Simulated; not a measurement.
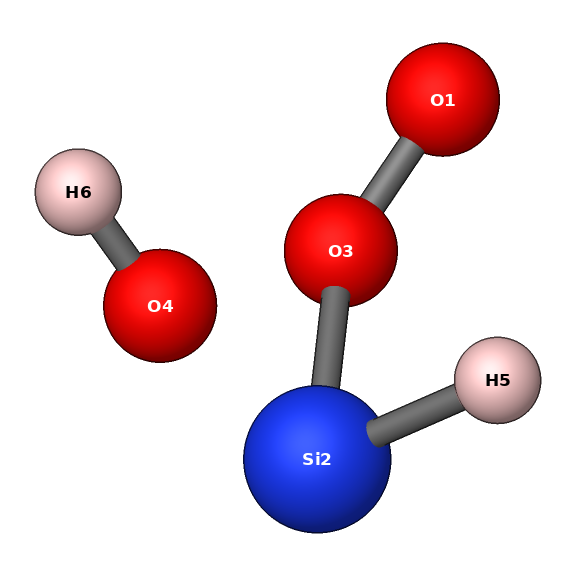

The questions are on Mulliken charges. The computed structure is the end point of a PBE-D4/def2-SVP optimisation. No frequency run is at hand to confirm it as a minimum. Method: RKS PBE-D4/def2-SVP.

Which atom carries the highest charge (most positive or least negative)?

Si2 (0.37 e).

And the lowest?

O4 (−0.22 e).

Give the Mulliken charges atom by atom.

```tsv
atom	value (e)
O1	−0.13
Si2	0.37
O3	−0.11
O4	−0.22
H5	−0.10
H6	0.17
```

Mulliken values depend strongly on the basis set and can even reverse the polarity of a bond.

Run time: the run behind this (6 atoms in its input) took 22 s of wall time on 2 threads of Arm Neoverse V2. The host was shared, and the program was a development build.
